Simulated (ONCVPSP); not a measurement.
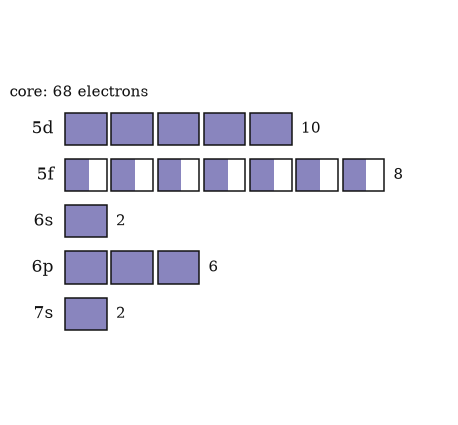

**Figure 1.** The valence shells of the reference configuration: a box for each of the 2l + 1 orbitals, shaded by the share of the shell that is filled, with the electron count at the right.

# Cm: pseudopotential generation (part 1 of 2)

Curium (Cm, Z = 96), core [Xe] 4f14, reference valence 5d10 5f8 6s2 6p6 7s2, valence charge 28. Computed at this level: ONCV potential, PBEsol, fully relativistic, made with ONCVPSP 4.0.1.

## Key numbers

- outcome: generated, with a ghost state
- cutoffs needed: 82 Ha and 101 Ha (the cutoffs at which the residual kinetic energy of the hardest occupied pseudo-wave falls to 1 and 0.1 mHa per electron)
- ghost test: GHOST(-) flagged for s at -421.5 eV, p3/2 at -83.1 eV; GHOST(+) flagged for p1/2 at -9.0 eV
- configuration tests: 3 of 4 tests not solved
- rms error of d²Exc/dni dnj: 5.48 mHa without and 3.29 mHa with the model core
- largest excitation error among the tests solved: +2.7 meV (all-electron minus pseudo) for 5d10 5f7 6s2 6p6 6d1 7s2
- range over which the phases arctan(r R′/R) at the test radius agree within 0.05 rad (a looser test near the poles than one of phase shifts): s: over the whole range computed; p3/2: from about -2.9 Ha upwards; p1/2: over the whole range computed; d5/2: over the whole range computed; d3/2: over the whole range computed; f7/2: over the whole range computed; f5/2: over the whole range computed
- hardware: 1 CPU thread, shared host
- wall time: 15 s

## Remarks

The potential has a bound ghost state, so it can't be used as it stands. Warnings of the program, in the generation or the tests: wellstate: negative energy specified for n= 6 l= 2.

## Input file
```
# ATOM AND REFERENCE CONFIGURATION
# atsym  z   nc   nv     iexc    psfile
  Cm 96.00   12    5  -116133      upf
#
#   n    l    f
    1    0    2.00
    2    0    2.00
    2    1    6.00
    3    0    2.00
    3    1    6.00
    3    2   10.00
    4    0    2.00
    4    1    6.00
    4    2   10.00
    4    3   14.00
    5    0    2.00
    5    1    6.00
    5    2   10.00
    5    3    8.00
    6    0    2.00
    6    1    6.00
    7    0    2.00
#
# PSEUDOPOTENTIAL AND OPTIMIZATION
# lmax
    3
#
#   l,   rc,      ep,       ncon, nbas, qcut
    0    2.20    0.00    4    8    6.90
    1    1.70    0.00    5    9    4.70
    2    1.05    0.00    4    9   16.90
    3    1.06    0.00    5    9   13.80
#
# LOCAL POTENTIAL
# lloc, lpopt,  rc(5),   dvloc0
    4    5    1.00    0.00
#
# VANDERBILT-KLEINMAN-BYLANDER PROJECTORs
# l, nproj, debl
    0    2    2.60
    1    2    3.80
    2    2    0.70
    3    2    3.20
#
# MODEL CORE CHARGE
# icmod, fcfact, rcfact
    2    0.25    0.75
#
# LOG DERIVATIVE ANALYSIS
# epsh1, epsh2, depsh
   -6.00    5.00    0.04
#
# OUTPUT GRID
# rlmax, drl
    6.00    0.01
#
# TEST CONFIGURATIONS
# ncnf
    4
# nvcnf
#   n    l    f
    6
    5    2   10.00
    5    3    7.00
    6    0    2.00
    6    1    6.00
    7    0    2.00
    6    2    1.00
#
    6
    5    2   10.00
    5    3    7.00
    6    0    2.00
    6    1    6.00
    7    0    1.00
    6    2    1.00
#
    6
    5    2   10.00
    5    3    7.00
    6    0    2.00
    6    1    6.00
    7    0    0.00
    6    2    1.00
#
    7
    5    2   10.00
    5    3    7.00
    6    0    2.00
    6    1    6.00
    7    0    0.00
    6    2    1.00
    7    1    2.00
#
```

Command:
```bash
oncvpspr.x < Cm.dat > Cm.out
```

## Log (extracts)
```
ONCVPSP  (Optimized Norm-Conservinng Vanderbilt PSeudopotential)
relativistic version 4.0.1

#   n    l    f        energy (Ha)
    1    0    2.00    -4.7258808D+03
    2    0    2.00    -8.9706193D+02
    2    1    6.00    -6.9159333D+02    -8.6586719D+02
    3    0    2.00    -2.2946195D+02
    3    1    6.00    -1.7473371D+02    -2.1534218D+02
    3    2   10.00    -1.4484763D+02    -1.5287384D+02
    4    0    2.00    -5.9858565D+01
    4    1    6.00    -4.2613621D+01    -5.3431539D+01
    4    2   10.00    -3.0579244D+01    -3.2536775D+01
    4    3   14.00    -1.6777266D+01    -1.7305812D+01
    5    0    2.00    -1.3502778D+01
    5    1    6.00    -8.2321948D+00    -1.0929606D+01
    5    2   10.00    -4.0909480D+00    -4.4919677D+00
    5    3    8.00    -8.9260335D-02    -1.3702981D-01
    6    0    2.00    -1.9267968D+00
    6    1    6.00    -7.6168527D-01    -1.1794981D+00
    7    0    2.00    -1.4535359D-01

Reference configufation results
  iterations    36
  all-electron total energy (Ha)   -3.13589857D+04

Begin loop to  construct optimized pseudo wave functions
and semi-local pseudopoentials for all angular momenta

Calculating optimized projector #   1

 for l=   0

    Fraction of norm inside rc  0.958296
    Optimizing pswf for qcut=   6.91 a_B^-1,  ecut=  23.85 Ha
    Residual kinetic energy error=  3.21D-08 Ha

    Energy error per electron        Cutoff
         Ha          eV             Ha
         0.01000     0.27211       10.84
         0.00100     0.02721       14.12
         0.00010     0.00272       16.83
         0.00001     0.00027       19.08

Calculating optimized projector #   2

 for l=   0

    Fraction of norm inside rc  0.063863
    Optimizing pswf for qcut=   6.91 a_B^-1,  ecut=  23.85 Ha
    Residual kinetic energy error=  2.07D-08 Ha

    Energy error per electron        Cutoff
         Ha          eV             Ha
         0.01000     0.27211        8.35
         0.00100     0.02721       12.68
         0.00010     0.00272       15.97
         0.00001     0.00027       18.73

   Wellstate for l =  1  n =  8 kap= -2
     eigenvalue =   3.0383
     asymptotic potential =   3.5383
     half-point radius =  3.1532

Calculating optimized projector #   1

 for l=   1

    Fraction of norm inside rc  0.483888
    Optimizing pswf for qcut=   4.71 a_B^-1,  ecut=  11.10 Ha
    Residual kinetic energy error=  6.97D-03 Ha

    Energy error per electron        Cutoff
         Ha          eV             Ha
         0.01000     0.27211       10.39
         0.00100     0.02721       35.96
         0.00010     0.00272       78.49
         0.00001     0.00027       90.67

Calculating optimized projector #   2

 for l=   1

    Fraction of norm inside rc  0.088006
    Optimizing pswf for qcut=   4.71 a_B^-1,  ecut=  11.10 Ha
    Residual kinetic energy error=  2.00D-02 Ha

    Energy error per electron        Cutoff
         Ha          eV             Ha
         0.01000     0.27211       12.42
         0.00100     0.02721       46.92
         0.00010     0.00272      109.30
         0.00001     0.00027      122.40

   Wellstate for l =  1  n =  8 kap=  1
     eigenvalue =   2.6205

Calculating optimized projector #   1

 for l=   1

    Fraction of norm inside rc  0.680069
    Optimizing pswf for qcut=   4.71 a_B^-1,  ecut=  11.10 Ha
    Residual kinetic energy error=  1.52D-02 Ha

    Energy error per electron        Cutoff
         Ha          eV             Ha
         0.01000     0.27211       13.08
         0.00100     0.02721       74.63
         0.00010     0.00272       90.01
         0.00001     0.00027       99.58

Calculating optimized projector #   2

 for l=   1

    Fraction of norm inside rc  0.099847
    Optimizing pswf for qcut=   4.71 a_B^-1,  ecut=  11.10 Ha
    Residual kinetic energy error=  2.86D-02 Ha

    Energy error per electron        Cutoff
         Ha          eV             Ha
         0.01000     0.27211       13.95
         0.00100     0.02721       42.15
         0.00010     0.00272       84.17
         0.00001     0.00027       97.23

WARNING wellstate: negative energy specified for n= 6 l=  2
WARNING scattering state with energy  0.25000000
WARNING will be used for the first projector

   Wellstate for l =  2  n =  6 kap= -3
     eigenvalue =   0.2500
     asymptotic potential =   0.7500
     half-point radius =  2.8546

Calculating optimized projector #   1

 for l=   2

    Fraction of norm inside rc  0.809503
    Optimizing pswf for qcut=  16.89 a_B^-1,  ecut= 142.67 Ha
    Residual kinetic energy error=  2.49D-08 Ha

    Energy error per electron        Cutoff
         Ha          eV             Ha
         0.01000     0.27211       41.44
         0.00100     0.02721       82.43
         0.00010     0.00272      100.53
         0.00001     0.00027      113.71

Calculating optimized projector #   2

 for l=   2

    Fraction of norm inside rc  0.048880
    Optimizing pswf for qcut=  16.89 a_B^-1,  ecut= 142.67 Ha
    Residual kinetic energy error=  3.37D-09 Ha

    Energy error per electron        Cutoff
         Ha          eV             Ha
         0.01000     0.27211       34.29
         0.00100     0.02721       62.31
         0.00010     0.00272       90.26
         0.00001     0.00027      107.32

   Wellstate for l =  2  n =  6 kap=  2
     eigenvalue =  -3.7920

Calculating optimized projector #   1

 for l=   2

    Fraction of norm inside rc  0.838687
    Optimizing pswf for qcut=  16.89 a_B^-1,  ecut= 142.67 Ha
    Residual kinetic energy error=  2.61D-08 Ha

    Energy error per electron        Cutoff
         Ha          eV             Ha
         0.01000     0.27211       42.74
         0.00100     0.02721       79.43
         0.00010     0.00272       99.49
         0.00001     0.00027      113.20

Calculating optimized projector #   2

 for l=   2

    Fraction of norm inside rc  0.049283
    Optimizing pswf for qcut=  16.89 a_B^-1,  ecut= 142.67 Ha
    Residual kinetic energy error=  6.20D-09 Ha

    Energy error per electron        Cutoff
         Ha          eV             Ha
         0.01000     0.27211       37.23
         0.00100     0.02721       48.59
         0.00010     0.00272       90.29
         0.00001     0.00027      108.41

   Wellstate for l =  3  n =  7 kap= -4
     eigenvalue =   3.1107
     asymptotic potential =   3.6107
     half-point radius =  3.1350

Calculating optimized projector #   1

 for l=   3

    Fraction of norm inside rc  0.411037
    Optimizing pswf for qcut=  13.82 a_B^-1,  ecut=  95.46 Ha
    Residual kinetic energy error=  4.88D-05 Ha

    Energy error per electron        Cutoff
         Ha          eV             Ha
         0.01000     0.27211       62.84
         0.00100     0.02721       78.35
         0.00010     0.00272       90.99
         0.00001     0.00027      229.53

Calculating optimized projector #   2

 for l=   3

    Fraction of norm inside rc  0.063202
    Optimizing pswf for qcut=  13.82 a_B^-1,  ecut=  95.46 Ha
    Residual kinetic energy error=  1.07D-04 Ha

    Energy error per electron        Cutoff
         Ha          eV             Ha
         0.01000     0.27211       58.56
         0.00100     0.02721       78.10
         0.00010     0.00272       96.26
         0.00001     0.00027      301.55

   Wellstate for l =  3  n =  7 kap=  3
     eigenvalue =   3.0630

Calculating optimized projector #   1

 for l=   3

    Fraction of norm inside rc  0.439709
    Optimizing pswf for qcut=  13.82 a_B^-1,  ecut=  95.46 Ha
    Residual kinetic energy error=  5.48D-05 Ha

    Energy error per electron        Cutoff
         Ha          eV             Ha
         0.01000     0.27211       64.20
         0.00100     0.02721       79.03
         0.00010     0.00272       91.99
         0.00001     0.00027      199.31

Calculating optimized projector #   2

 for l=   3

    Fraction of norm inside rc  0.062448
    Optimizing pswf for qcut=  13.82 a_B^-1,  ecut=  95.46 Ha
    Residual kinetic energy error=  9.76D-05 Ha

    Energy error per electron        Cutoff
         Ha          eV             Ha
         0.01000     0.27211       59.41
         0.00100     0.02721       78.32
         0.00010     0.00272       95.54
         0.00001     0.00027      270.89

Construct Vanderbilt / Kleinmman-Bylander projectors

B matrix Hermiticity error, ll=  0  kap= -1
   1   2    1.8301D-04

  Orthonormal projector coefficients  1.5984E+01  1.7816E+00

B matrix Hermiticity error, ll=  1  kap= -2
   1   2   -5.1747D-04

  Orthonormal projector coefficients  1.6239E+01  2.0758E+00

B matrix Hermiticity error, ll=  1  kap=  1
   1   2   -6.8459D-04

  Orthonormal projector coefficients  1.7926E+01  2.9672E+00

B matrix Hermiticity error, ll=  2  kap= -3
   1   2    1.2788D-03

  Orthonormal projector coefficients  9.6414E+00  8.6179E-01

B matrix Hermiticity error, ll=  2  kap=  2
   1   2    1.4535D-03

  Orthonormal projector coefficients  8.8460E+00  8.0280E-01

B matrix Hermiticity error, ll=  3  kap= -4
   1   2   -6.1425D-04

  Orthonormal projector coefficients -4.2206E+00  2.0022E+00

B matrix Hermiticity error, ll=  3  kap=  3
   1   2   -6.4511D-04

  Orthonormal projector coefficients  3.2106E+00 -2.6664E+00

 Orthonormal scalar projector coefficients, l =  1
  1.6447E+01  2.2616E+00  4.5078E-01  1.5528E-02

 Orthonormal spin-orbit projector coefficients, l =  1
 -4.4959E+00  2.2756E+00  6.5664E-01 -1.5501E-01

 Orthonormal scalar projector coefficients, l =  2
  9.2984E+00  8.5308E-01  9.9438E-03  1.6495E-05

 Orthonormal spin-orbit projector coefficients, l =  2
  5.6450E-01 -2.6934E-01  4.6683E-02 -8.1470E-05

 Orthonormal scalar projector coefficients, l =  3
 -3.4090E+00  2.3875E+00 -1.4229E-02  1.3029E-03

 Orthonormal spin-orbit projector coefficients, l =  3
 -9.2558E-01  1.1657E-01  2.5736E-02 -6.0374E-03

Model core correction analysis
  based on d2Exc/dn_idn_j

d2excae - all-electron derivatives

   -1.994978D-02   -1.140602D-02   -6.691695D-03   -3.604157D-03
   -4.780445D-04
   -1.140604D-02   -1.106447D-02   -1.107344D-02   -8.670288D-03
   -1.959413D-03
   -6.691673D-03   -1.107338D-02   -1.576943D-02   -1.251818D-02
   -9.673278D-04
   -3.604154D-03   -8.670236D-03   -1.251819D-02   -1.344753D-02
   -2.623375D-03
   -4.780454D-04   -1.958990D-03   -9.672714D-04   -2.622923D-03
   -2.297570D-02

d2excps - pseudofunction derivatives with no core correction

   -3.757252D-02   -1.953763D-02   -1.347791D-02   -5.853853D-03
   -1.005854D-03
   -1.953785D-02   -1.666290D-02   -1.648546D-02   -1.271438D-02
   -2.576299D-03
   -1.347800D-02   -1.648535D-02   -1.967285D-02   -1.655027D-02
   -1.187517D-03
   -5.853884D-03   -1.271420D-02   -1.655019D-02   -1.864403D-02
   -3.333541D-03
   -1.005868D-03   -2.575640D-03   -1.187392D-03   -3.332842D-03
   -2.565954D-02

rms 2nd derivative error    5.484711E-03

amplitude prefactor, scale prefactor
    3.2324    1.4952

d2excps - pseudofunction derivatives with core correction

   -2.642703D-02   -1.515373D-02   -1.118614D-02   -5.173089D-03
   -8.064418D-04
   -1.515377D-02   -1.473099D-02   -1.542968D-02   -1.239642D-02
   -2.481700D-03
   -1.118613D-02   -1.542956D-02   -1.906305D-02   -1.638606D-02
   -1.130459D-03
   -5.173083D-03   -1.239624D-02   -1.638598D-02   -1.862796D-02
   -3.314747D-03
   -8.064460D-04   -2.481040D-03   -1.130333D-03   -3.314048D-03
   -2.565457D-02

rms 2nd derivative error    3.292925E-03

Pseudoatom total energy -318.644906

Diagnostic tests using Vanderbilt-Kleinman-Bylander pseudopotentials
  relativistic with J = L +/- 1/2 projectors

   l  kap   rcore       rmatch      e in        delta e    norm test   slope test

   0  -1   2.2076235   2.2746517  -1.9267968   0.0000016   1.0001732   1.0001650
   0  -1   2.2076235   2.2746517  -0.1453536   0.0000016   1.0000281   1.0000227

   1  -2   1.7069148   1.7587404  -0.7616853  -0.0000089   1.0001270   1.0001724
   1   1   1.7069148   1.7587404  -1.1794981  -0.0000102   0.9999943   0.9999895
   1  -2   1.7069148   1.7587404   3.0383147   0.0000318   1.0004761   1.0004761
   1   1   1.7069148   1.7587404   2.8759130   0.0000917   1.0003735   1.0003735

   2  -3   1.0514180   1.0833413  -4.0909480  -0.0000257   1.0004005   1.0005123
   2   2   1.0514180   1.0833413  -4.4919677   0.0001113   1.0004318   1.0004618
   2  -3   1.0514180   1.0833413   0.2500000   0.0002781   1.0009465   1.0009465
   2   2   1.0514180   1.0833413   0.2063510   0.0004716   1.0009760   1.0009760

   3  -4   1.0640729   1.0963804  -0.0892603   0.0000243   1.0002068   1.0003031
   3   3   1.0640729   1.0963804  -0.1370298   0.0002653   1.0002888   1.0000448
   3  -4   1.0640729   1.0963804   3.1107397   0.0001058   1.0007204   1.0007204
   3   3   1.0640729   1.0963804   3.0991166   0.0001696   1.0007039   1.0007039

Diagnostic tests using Vanderbilt-Kleinman-Bylander pseudopotentials
  relativistic with scalar and spin-orbit non-local projectors

   l  kap   rcore       rmatch      e in        delta e    norm test   slope test

   0  -1   2.2076235   2.2746517  -1.9267968   0.0000016   1.0001732   1.0001650
   0  -1   2.2076235   2.2746517  -0.1453536   0.0000016   1.0000281   1.0000227

   1  -2   1.7069148   1.7587404  -0.7616853  -0.0001964   1.0001097   0.9994689
   1   1   1.7069148   1.7587404  -1.1794981  -0.0002949   1.0000720   0.9997494
   1  -2   1.7069148   1.7587404   3.0383147  -0.0003941   1.0004519   1.0004519
   1   1   1.7069148   1.7587404   2.8759130  -0.0001240   1.0003310   1.0003310

   2  -3   1.0514180   1.0833413  -4.0909480  -0.0000213   1.0004010   1.0005139
   2   2   1.0514180   1.0833413  -4.4919677   0.0001025   1.0004306   1.0004589
   2  -3   1.0514180   1.0833413   0.2500000   0.0002781   1.0009466   1.0009466
   2   2   1.0514180   1.0833413   0.2063510   0.0004714   1.0009764   1.0009764

   3  -4   1.0640729   1.0963804  -0.0892603  -0.0000335   1.0001845   1.0000857
   3   3   1.0640729   1.0963804  -0.1370298   0.0002035   1.0002715   0.9998605
   3  -4   1.0640729   1.0963804   3.1107397  -0.0000248   1.0007167   1.0007167
   3   3   1.0640729   1.0963804   3.0991166   0.0000413   1.0006996   1.0006996

Ghost test for J = L + 1/2

 Testing for bound ghosts
   n   l    E NL Schr. Eq   E Basis Diag.   E Cutoff

       0                      -15.489205     54.35  WARNING - GHOST(-)
   1   0       -1.926795       -1.926793     54.35
   2   0       -0.145352       -0.118985     54.35

       1                       -3.052115    135.63  WARNING - GHOST(-)
   2   1       -0.761694       -0.760644    135.63

   3   2       -4.090974       -4.090939    402.15

   4   3       -0.089236       -0.059116    435.12

 Testing for highly-localized positive-energy ghosts
       l    <radius>/rc     E Basis Diag.   E Cutoff

Ghost test for J = L - 1/2

 Testing for bound ghosts
   n   l    E NL Schr. Eq   E Basis Diag.   E Cutoff

       0                      -15.489205     54.35  WARNING - GHOST(-)
   1   0       -1.926795       -1.926793     54.35
   2   0       -0.145352       -0.118985     54.35

   2   1       -1.179508       -1.179389    135.63

   3   2       -4.491856       -4.491833    402.15

   4   3       -0.136765       -0.111790    435.12

 Testing for highly-localized positive-energy ghosts
       l    <radius>/rc     E Basis Diag.   E Cutoff

       1        0.248170       -0.330413    135.63  WARNING - GHOST(+)

Test configuration 0

   n   l kap    f        eae           eps        diff
   1   0  -1  2.0000-4725.88082332
   2   0  -1  2.0000 -897.06192838
   2   1  -2  4.0000 -691.59333030
   2   1   1  2.0000 -865.86719082
   3   0  -1  2.0000 -229.46195466
   3   1  -2  4.0000 -174.73370650
   3   1   1  2.0000 -215.34218302
   3   2  -3  6.0000 -144.84763415
   3   2   2  4.0000 -152.87384036
   4   0  -1  2.0000  -59.85856537
   4   1  -2  4.0000  -42.61362121
   4   1   1  2.0000  -53.43153898
   4   2  -3  6.0000  -30.57924368
   4   2   2  4.0000  -32.53677528
   4   3  -4  8.0000  -16.77726581
   4   3   3  6.0000  -17.30581209
   5   0  -1  2.0000  -13.50277804
   5   1  -2  4.0000   -8.23219481
   5   1   1  2.0000  -10.92960634
   5   2  -3  6.0000   -4.09094796   -4.09097370   -2.57E-05
   5   2   2  4.0000   -4.49196774   -4.49185643    1.11E-04
   5   3  -4  4.5714   -0.08926034   -0.08923600    2.43E-05
   5   3   3  3.4286   -0.13702981   -0.13676454    2.65E-04
   6   0  -1  2.0000   -1.92679677   -1.92679519    1.58E-06
   6   1  -2  4.0000   -0.76168527   -0.76169414   -8.87E-06
   6   1   1  2.0000   -1.17949813   -1.17950836   -1.02E-05
   7   0  -1  2.0000   -0.14535359   -0.14535201    1.57E-06

    Total energies and differences
      AE_ref= -3.13589857E+04  AE_tst= -3.13589857E+04  dif=  0.00E+00
      PS_ref= -3.18644906E+02  PS_tst= -3.18644906E+02  dif= -1.02E-12
      PSP excitation error=  1.02E-12

Test configuration 1
```

(Continued in part 2.)
